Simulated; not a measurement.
# Simulated STM of 1T-FeClI, 2 layers, AB, part 2 of 3

What would an STM show on 1T-FeClI, 2 layers, AB at several biases?

Plane-wave DFT, PBE-D3(BJ), built-in PAW (the session's first sound run).

So far. Step 2 (Relaxation): The lattice constant a goes from 3.604 to 3.748 Å.

**3. Images and spectra**

This step: plane-wave DFT, PBE-D3(BJ), built-in PAW; Tersoff-Hamann images.

In the Tersoff-Hamann model the current follows the density of the states between the Fermi level and the bias, at the tip's place. That density is a faint tail, so the mesh is dense, empty bands are added and converged tightly, and narrow windows give the spectrum.

The cell differs from the one that the last finished run ended in (c 47.959 → 26.212 Å).

The input, input.yaml:

```yaml
crystal:
  lattice:
    - [3.7483557054, 0.0, 0.0]
    - [-1.8741778527, 3.2461712633, 0.0]
    - [0.0, 0.0, 26.2117851176]
  atoms:
    - { symbol: I, position: [0.6666666667, 0.3333333333, 0.3242816146], spin: 0.19 }
    - { symbol: Fe, position: [0.0, 0.0, 0.3899448829], spin: 3.38 }
    - { symbol: Cl, position: [0.3333333333, 0.6666666667, 0.4383010298], spin: 0.12 }
    - { symbol: I, position: [0.0, 0.0, 0.5615377472], spin: -0.2 }
    - { symbol: Fe, position: [0.3333333333, 0.6666666667, 0.6272743099], spin: -3.41 }
    - { symbol: Cl, position: [0.6666666667, 0.3333333333, 0.6757183854], spin: -0.13 }
magnetization:
  spin_polarized: true
kpoints:
  mp_grid: { grid: [18, 18, 1] }
hamiltonian:
  xc: pbe
  dispersion: d3bj
scf:
  occupations: { method: fermi_dirac, width: 0.05 }
  convergence: { dr2_threshold: 1.0e-09 }
  n_extra_bands: 13
efield:
  axis: 3
  dipole_correction: true
  ramp_position: 0.97
  ramp_width: 0.06
output:
  band_densities:
    - { e_range: [-1.2, 0] }
    - { e_range: [-2.0, 0] }
    - { e_range: [-2.8, 0] }
    - { e_range: [0, 1.2] }
    - { e_range: [0, 2.0] }
    - { e_range: [0, 2.8] }
    - { e_range: [-3.0, -2.8] }
    - { e_range: [-2.8, -2.6] }
    - { e_range: [-2.6, -2.4] }
    - { e_range: [-2.4, -2.2] }
    - { e_range: [-2.2, -2.0] }
    - { e_range: [-2.0, -1.8] }
    - { e_range: [-1.8, -1.6] }
    - { e_range: [-1.6, -1.4] }
    - { e_range: [-1.4, -1.2] }
    - { e_range: [-1.2, -1.0] }
    - { e_range: [-1.0, -0.8] }
    - { e_range: [-0.8, -0.6] }
    - { e_range: [-0.6, -0.4] }
    - { e_range: [-0.4, -0.2] }
    - { e_range: [-0.2, 0.0] }
    - { e_range: [0.0, 0.2] }
    - { e_range: [0.2, 0.4] }
    - { e_range: [0.4, 0.6] }
    - { e_range: [0.6, 0.8] }
    - { e_range: [0.8, 1.0] }
    - { e_range: [1.0, 1.2] }
    - { e_range: [1.2, 1.4] }
    - { e_range: [1.4, 1.6] }
    - { e_range: [1.6, 1.8] }
    - { e_range: [1.8, 2.0] }
    - { e_range: [2.0, 2.2] }
    - { e_range: [2.2, 2.4] }
    - { e_range: [2.4, 2.6] }
    - { e_range: [2.6, 2.8] }
    - { e_range: [2.8, 3.0] }
  band_residual_tolerance: 0.0001
  dos: { projected: true, e_range: [-5, 4] }
  write_potential: true
  write_density: true
  volumetric_format: npy
```

Run with:

```
$ dft run input.yaml --threads 4 --pin off --max-ram 6144MiB --backend cpu --events-out ev --progress --plain --runs-dir out
```

Numbers of over 12 decimals in the logs are rounded to 6 here.

Output:

```text
[...]
Crystal: 6 atoms, lattice volume = 318.940 Å³
Basis set: ecut = 420 eV, 6267 PW (Γ)
Bands: 53, of which v1, the nominal top of the filled ones, is band 40 counted from 1 (39 counted from 0)
Symmetry: 6 space group operations
k-points: 37 of 324 (time reversal used)
[...]
Starting moments: Σ|m| = 7.43 μB on 6 of 6 sites
[...]
SCF iter   1: F=—  HF=-26147.443616 eV  |F-HF|=—  |Δ(HF+E_count)|=         —  Δρ=1.71e-2 (↑1.71e-2 ↓1.69e-2)  dr2=8.44e-1  dr2_m=6.55e-1  M=-0.002 μB ∫|m|=7.979 μB  β_m=0.30  ethr=1.02e-3  p=-0.000 e·Å  D=-7.08e-7 V/Å  ΔV_dip=0.00 eV  dr2_dipole=3.66e-2  V_vac-E_F(+/−)=4.96/4.96 eV  ⟨swp⟩=3.2  Hψ=24870  notcnv=0  defer=1
[...]
efield: sawtooth ramp at fractional position 0.9700 (set: `efield.ramp_position`, or a place that a band, a saddle search or an elastic batch's reference lends), width 0.0600; the density the first Hamiltonian is built on has a dipole p = -0.000 e·Å; the dipole correction subtracts the counter field D = -7.08e-7 V/Å, which shifts the + side's vacuum level by +0.00 eV against the − side's; the planar-averaged density in the ramp window peaks in size at 1.4e-5 e/Å³
[...]
SCF iter   2: F=—  HF=-26148.410302 eV  |F-HF|=—  |Δ(HF+E_count)|=   9.67e-1  Δρ=1.15e-2 (↑1.14e-2 ↓1.15e-2)  dr2=1.59e-1  dr2_m=3.25e-1  M=-0.021 μB ∫|m|=7.987 μB  β_m=0.49  ethr=1.02e-3  p=-0.023 e·Å  D=-1.28e-2 V/Å  ΔV_dip=0.34 eV  dr2_dipole=2.41e-3  V_vac-E_F(+/−)=4.81/4.47 eV  ⟨swp⟩=4.1  Hψ=7826  notcnv=0  defer=82
density mixer auto → msr1: a metal under ldos (density of states about μ 1.25 of a free-electron gas's, 72 screened modes)
SCF iter   3: F=—  HF=-26149.384952 eV  |F-HF|=—  |Δ(HF+E_count)|=   9.75e-1  Δρ=4.17e-3 (↑4.17e-3 ↓4.13e-3)  dr2=6.74e-2  dr2_m=2.74e-2  M=-0.039 μB ∫|m|=8.002 μB  β_m=0.64  ethr=1.98e-4  p=-0.030 e·Å  D=-1.72e-2 V/Å  ΔV_dip=0.45 eV  dr2_dipole=8.72e-4  V_vac-E_F(+/−)=5.05/4.59 eV  ⟨swp⟩=3.3  Hψ=8543  notcnv=0  defer=270
[...]
SCF iter  16: F=-26149.491885 eV  HF=-26149.491885 eV  |F-HF|=9.97e-10  |Δ(HF+E_count)|=  2.18e-11  Δρ=1.87e-7 (↑1.87e-7 ↓1.82e-7)  dr2=8.23e-10  dr2_m=4.36e-11  M=-0.054 μB ∫|m|=8.015 μB  ethr=1.00e-12  p=-0.046 e·Å  D=-2.59e-2 V/Å  ΔV_dip=0.68 eV  dr2_dipole=2.13e-10  V_vac-E_F(+/−)=5.40/4.72 eV  ⟨swp⟩=16.6  Hψ=18337  notcnv=0
[...]
SCF 1 converged in 16 iterations: F = -26149.491885 eV  dr2 = 8.23e-10
[...]
solved again in the potential of the output density, not every published eigenvalue holds within its bar: in spin ↑, 1189 eigenvalues moved, the lowest at band 0; the one that moved furthest (k=35, band 0), published at -88.375 eV, moved by 0.00024 eV, against a bar of 0.00014 eV; in spin ↓, 1164 eigenvalues moved, the lowest at band 0; the one that moved furthest (k=35, band 0), published at -88.437 eV, moved by -0. [...]
[...]
SCF converged after 16 iterations
Magnetization: -0.0535 μB (39.9732 up, 40.0268 down)
Absolute magnetization: 8.0166 μB (∫|ρ↑−ρ↓|, with the PAW one-centre terms)
[...]
Per-site moments (μB) at R_I (Å): [(0.189942, 1.140602), (3.382536, 1.034541), (0.124291, 1.034541), (-0.198388, 1.141095), (-3.412771, 1.035021), (-0.134777, 1.035021)]
Free energy (F): -26149.491885 eV
[...]
Internal energy: -26149.450726 eV  (E = F + TS)
E sigma→0 (E₀):  -26149.471305 eV
Entropy (-TS):   -0.041160 eV (-6.860 meV/atom)
Fermi energy:    1.037395 eV
Dipole field:    D = -0.025903 V/Å  (p = -0.045655 e·Å, saw-weighted, corrected)
Work function:   Φ+ = 5.4025 eV   Φ− = 4.7236 eV
Levels:          The Fermi level and band energies are counted from a zero that moves with the ramp; work functions are not
[...]
--- Band table (eV; the first three rows and the last of 74) ---
  k-point 0 ↑: bands = [... 36 lower, -0.0009, 0.7513, 0.7513, 0.8430, 0.8430, 1.4118, 2.6903, 2.6903, ... 9 higher]
  k-point 1 ↑: bands = [... 36 lower, -0.0726, 0.6687, 0.7827, 0.8066, 0.8118, 1.4480, 2.5980, 2.6691, ... 9 higher]
  k-point 2 ↑: bands = [... 36 lower, -0.2381, 0.2487, 0.7245, 0.8105, 0.9284, 1.5205, 2.4079, 2.6151, ... 9 higher]
  k-point 36 ↓: bands = [... 36 lower, -1.4589, -0.7065, 0.0836, 1.1257, 1.2764, 1.4321, 2.0752, 2.5452, ... 9 higher]
--- Band densities, each state counted as filled ---
  window                                       electrons  max residual (eV)  cut levels
  e_range: [-1.2, 0]                 2.200617 + 2.367284             2.1e-6           0
  e_range: [-2, 0]                   3.317901 + 3.391975             2.1e-6           0
  e_range: [-2.8, 0]                 6.854938 + 6.435185             2.1e-6           0
  e_range: [0, 1.2]                  2.620370 + 2.546296             2.6e-5           0
  e_range: [0, 2]                    4.040123 + 3.947531             4.2e-5           0
  e_range: [0, 2.8]                  4.043210 + 3.947531             4.2e-5           0
  e_range: [-3, -2.8]                0.697531 + 1.209877             2.6e-6           0
  e_range: [-2.8, -2.6]              1.456790 + 1.000000             1.9e-6           0
  e_range: [-2.6, -2.4]              0.950617 + 0.858025             1.8e-6           0
  e_range: [-2.4, -2.2]              0.632716 + 0.734568             1.8e-6           0
  e_range: [-2.2, -2]                0.496914 + 0.450617             1.8e-6           0
  e_range: [-2, -1.8]                0.111111 + 0.092593             1.7e-6           0
  e_range: [-1.8, -1.6]              0.209877 + 0.172840             1.7e-6           0
  e_range: [-1.6, -1.4]              0.481481 + 0.240741             1.6e-6           0
  e_range: [-1.4, -1.2]              0.314815 + 0.518519             1.7e-6           0
  e_range: [-1.2, -1]                0.521605 + 0.385802             1.8e-6           0
  e_range: [-1, -0.8]                0.240741 + 0.376543             1.8e-6           0
  e_range: [-0.8, -0.6]              0.287037 + 0.324074             2.1e-6           0
  e_range: [-0.6, -0.4]              0.111111 + 0.092593             1.4e-6           0
  e_range: [-0.4, -0.2]              0.459877 + 0.663580             1.4e-6           0
  e_range: [-0.2, 0]                 0.580247 + 0.524691             1.4e-6           0
  e_range: [0, 0.2]                  0.506173 + 0.487654             2.6e-6           0
  e_range: [0.2, 0.4]                0.543210 + 0.487654             7.1e-6           0
  e_range: [0.4, 0.6]                0.990741 + 0.972222             2.6e-5           0
  e_range: [0.6, 0.8]                0.000000 + 0.000000                  -           0
  e_range: [0.8, 1]                  0.000000 + 0.000000                  -           0
  e_range: [1, 1.2]                  0.580247 + 0.598765             9.4e-6           0
  e_range: [1.2, 1.4]                0.555556 + 0.592593             6.9e-6           0
  e_range: [1.4, 1.6]                0.839506 + 0.783951             4.2e-5           0
  e_range: [1.6, 1.8]                0.024691 + 0.024691             4.2e-5           0
  e_range: [1.8, 2]                  0.000000 + 0.000000                  -           0
  e_range: [2, 2.2]                  0.000000 + 0.000000                  -           0
  e_range: [2.2, 2.4]                0.000000 + 0.000000                  -           0
  e_range: [2.4, 2.6]                0.000000 + 0.000000                  -           0
  e_range: [2.6, 2.8]                0.003086 + 0.000000             2.7e-6           0
  e_range: [2.8, 3]                  0.083333 + 0.049383             3.1e-6           0
```

It took 62 s on 4 threads of Arm Neoverse V2, shared host; peak memory 1.6 GiB; 4 min of CPU time.

In the SCF lines HF is the Harris–Foulkes energy and dr2 the Hartree energy of the density residual, in eV; the loop may stop once dr2 is under the threshold and the program's other checks hold. Hψ counts applications of the Hamiltonian.

This step gave:

* energy at zero smearing: -26149.4713 eV
* total moment: -0.05352 μB
* site moments: 0.1899, 3.383, 0.1243, -0.1984, -3.413, -0.1348 μB
* work function, upper face: 5.403 eV
* work function, lower face: 4.724 eV
* dipole along the normal: -0.04566 e·Å
* decay constant at -1.2 V: 1.458 Å⁻¹
* decay constant at -2 V: 1.463 Å⁻¹
* decay constant at -2.8 V: 1.480 Å⁻¹
* decay constant at +1.2 V: 1.198 Å⁻¹
* decay constant at +2 V: 1.179 Å⁻¹
* decay constant at +2.8 V: 1.167 Å⁻¹
* step between the vacuum levels: 0.6789 eV

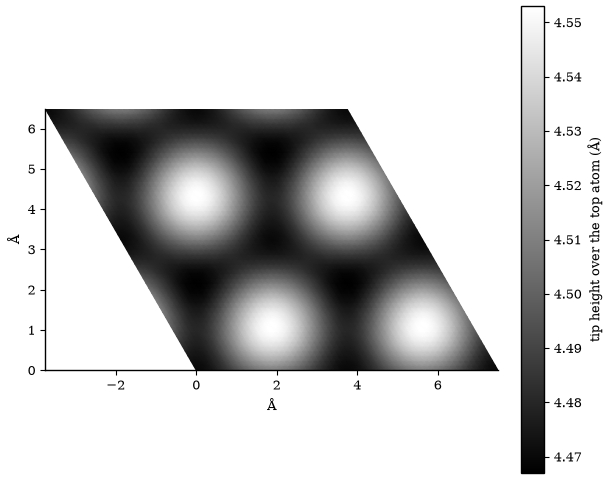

Tip height over the top atom over a1 and a2. Constant current at the density 1.014e-06 e/Å^3, sample bias +2.8 V. The cell is repeated, with its origin at the lower left corner.

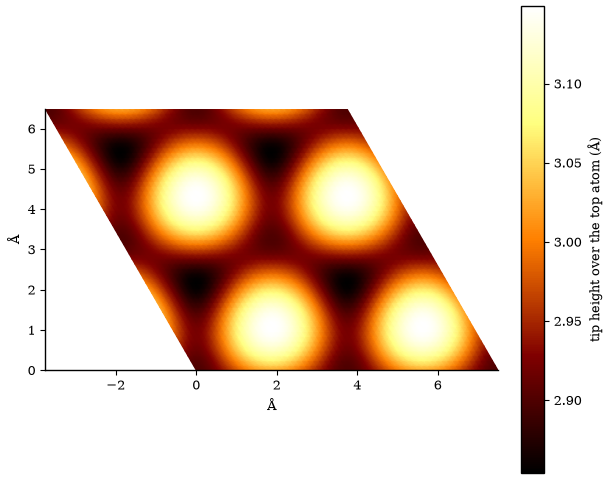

Tip height over the top atom over a1 and a2. Constant current at the density 4.667e-05 e/Å^3, sample bias +2 V, tip polarisation 0.4 along the up spin. The cell is repeated, with its origin at the lower left corner.

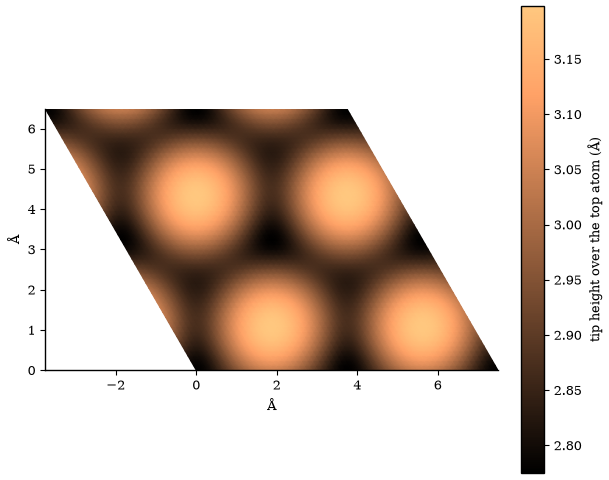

Tip height over the top atom over a1 and a2. Constant current at the density 1.589e-05 e/Å^3, sample bias -2 V. The cell is repeated, with its origin at the lower left corner.

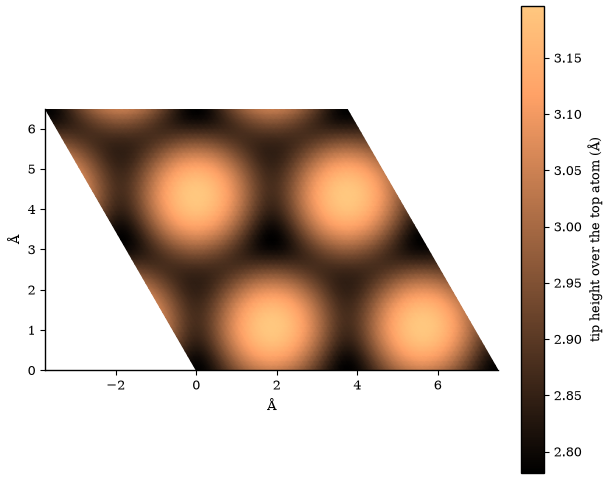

Tip height over the top atom over a1 and a2. Constant current at the density 1.148e-05 e/Å^3, sample bias -2 V, tip polarisation 0.4 along the up spin. The cell is repeated, with its origin at the lower left corner.

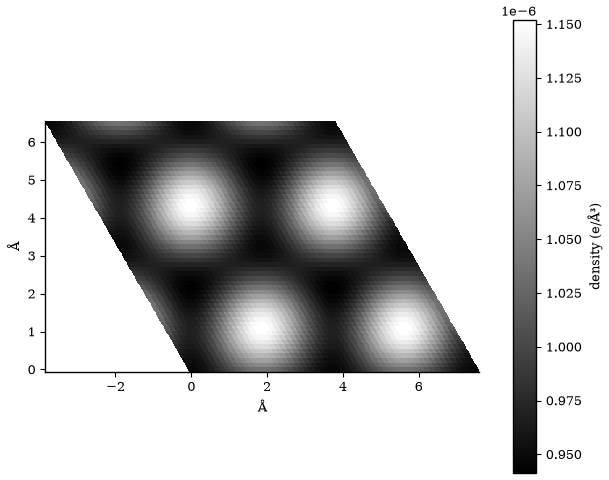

Density over a1 and a2. Constant height 4.5 Å over the top atom, sample bias +2.8 V. The cell is repeated, with its origin at the lower left corner.

Local density of states 4 A over the top atom against energy, zero at the Fermi level; values in e/(Å³ eV):

| energy (eV) | mean over the cell | over Cl (atom 6) | over Fe (atom 5) |
| --- | --- | --- | --- |
| -2.90 | 9.7e-7 | 1.6e-6 | 6.6e-7 |
| -2.50 | 2.0e-6 | 3.5e-6 | 1.3e-6 |
| -2.10 | 2.6e-6 | 3.3e-6 | 2.2e-6 |
| -1.50 | 7.2e-7 | 1.0e-6 | 5.8e-7 |
| -1.10 | 7.5e-7 | 1.4e-6 | 6.2e-7 |
| -0.70 | 2.0e-7 | 2.2e-7 | 1.8e-7 |
| -0.30 | 3.5e-7 | 5.0e-7 | 2.5e-7 |
| -0.10 | 2.8e-7 | 3.6e-7 | 2.3e-7 |
| 0.30 | 2.1e-7 | 4.6e-7 | 6.8e-8 |
| 0.70 | 0 | 0 | 0 |
| 1.10 | 4.3e-6 | 4.8e-6 | 3.7e-6 |
| 1.50 | 2.3e-6 | 3.2e-6 | 2.1e-6 |
| 2.10 | 0 | 0 | 0 |
| 2.50 | 0 | 0 | 0 |
| 2.90 | 2.4e-5 | 2.4e-5 | 2.3e-5 |

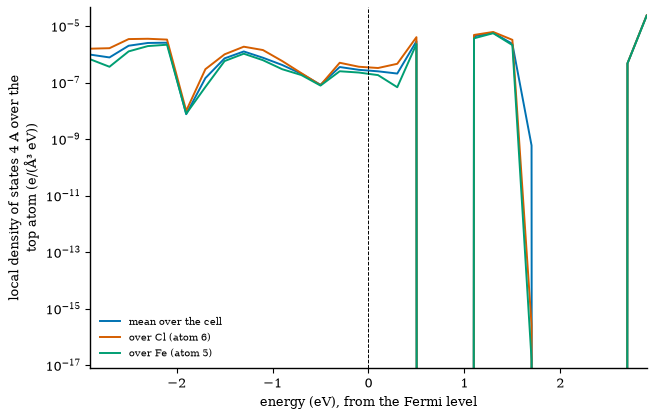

Local density of states 4 A over the top atom, plotted against energy.

The spin polarisation of the vacuum states at 4 A by energy, zero at the Fermi level:

| energy (eV) | mean over the cell | over Cl (atom 6) | over Fe (atom 5) |
| --- | --- | --- | --- |
| -2.90 | -0.187 | -0.270 | -0.0562 |
| -2.30 | -0.671 | -0.666 | -0.656 |
| -1.70 | -0.427 | -0.700 | 0.160 |
| -0.90 | -0.998 | -0.997 | -0.999 |
| -0.30 | 0.754 | 0.833 | 0.667 |
| -0.10 | 0.984 | 0.985 | 0.986 |
| 0.30 | 0.967 | 0.983 | 0.909 |
| 0.90 | - | - | - |
| 1.70 | 1.000 | - | - |
| 2.30 | - | - | - |
| 2.90 | -0.752 | -0.747 | -0.754 |

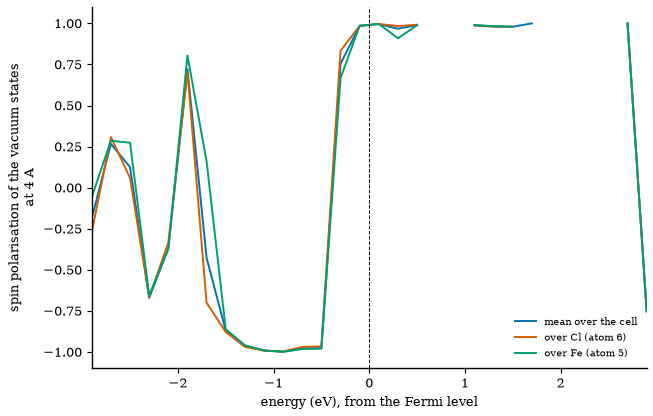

Spin polarisation of the vacuum states at 4 A, plotted against energy.

States from -1.2 to 0 eV. Planar mean of the window's density against height over the top atom:

| height over the top atom (Å) | planar mean of the window's density (e/Å³) |
| --- | --- |
| 1.50 | 6.9e-4 |
| 1.75 | 3.3e-4 |
| 2.00 | 1.5e-4 |
| 2.25 | 7.3e-5 |
| 2.50 | 3.5e-5 |
| 2.75 | 1.7e-5 |
| 3.00 | 7.9e-6 |
| 3.25 | 3.8e-6 |
| 3.50 | 1.8e-6 |
| 3.75 | 8.7e-7 |
| 4.00 | 4.2e-7 |
| 4.25 | 2.0e-7 |
| 4.50 | 9.8e-8 |
| 4.75 | 4.8e-8 |
| 5.00 | 2.3e-8 |
| 5.25 | 1.1e-8 |
| 5.50 | 5.6e-9 |
| 5.75 | 2.8e-9 |
| 6.00 | 1.4e-9 |
| 6.25 | 6.9e-10 |
| 6.50 | 3.4e-10 |
| 6.75 | 1.7e-10 |

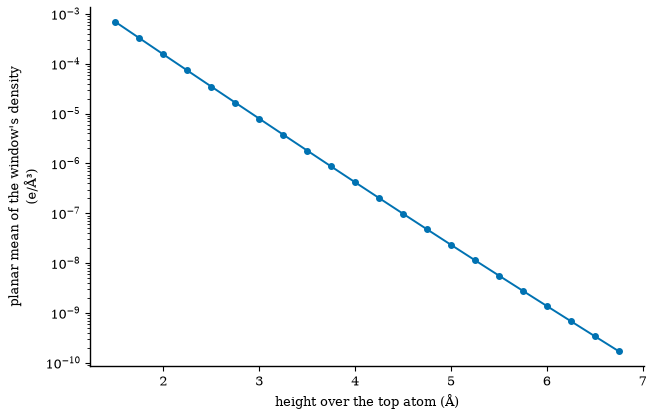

Planar mean of the window's density, plotted against height over the top atom.

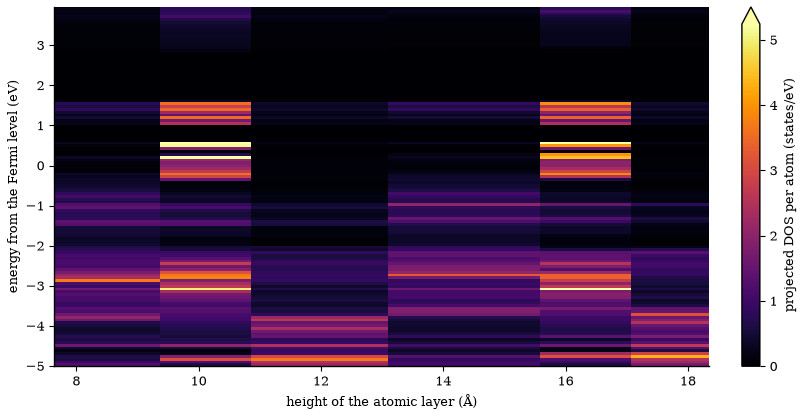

Projected DOS per atom over height of the atomic layer and energy from the Fermi level. Layers: I Fe Cl I Fe Cl from below.

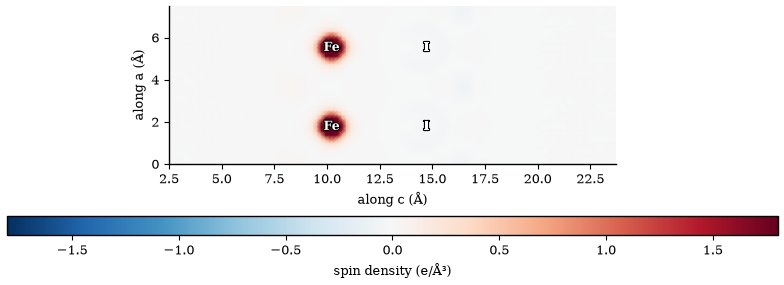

Spin density in the ca plane at fractional y = 0.000, with atoms of Fe and I within 0.2 Å of it. The map starts off the cell's origin, so that atoms lie inside it. The far vacuum is left out of the map.

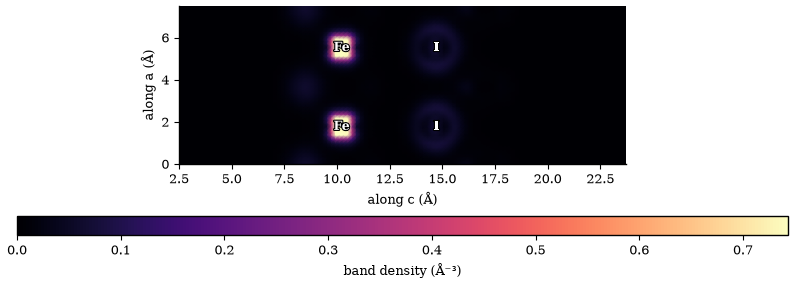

Band density in the ca plane at fractional y = 0.000, with atoms of Fe and I within 0.2 Å of it. The map starts off the cell's origin, so that atoms lie inside it. The far vacuum is left out of the map.

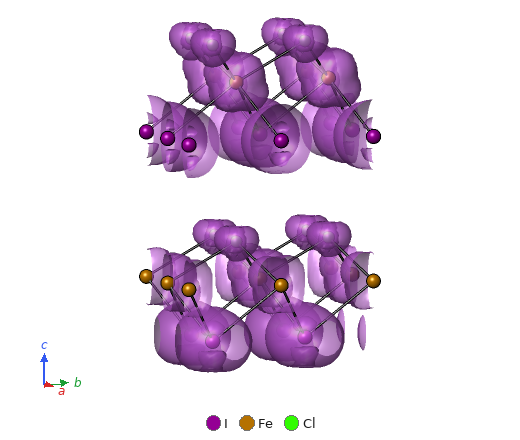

Surface of band density = 0.042 Å⁻³, which holds about 70 % of the integral of its size. 2×2×1 cells are drawn. Bonds to atoms that aren't drawn are left out.

[end of part 2 of 3]

[Logs are printed without paths, hosts, clocks, repeated set-up lines and the standing remarks that a program may print on its own settings, such as how far it seeks lower states.]

[Hosts, paths, dates, database ids (printed as entryN), source tags and the programs' standing remarks are cut or masked in the printed files.]
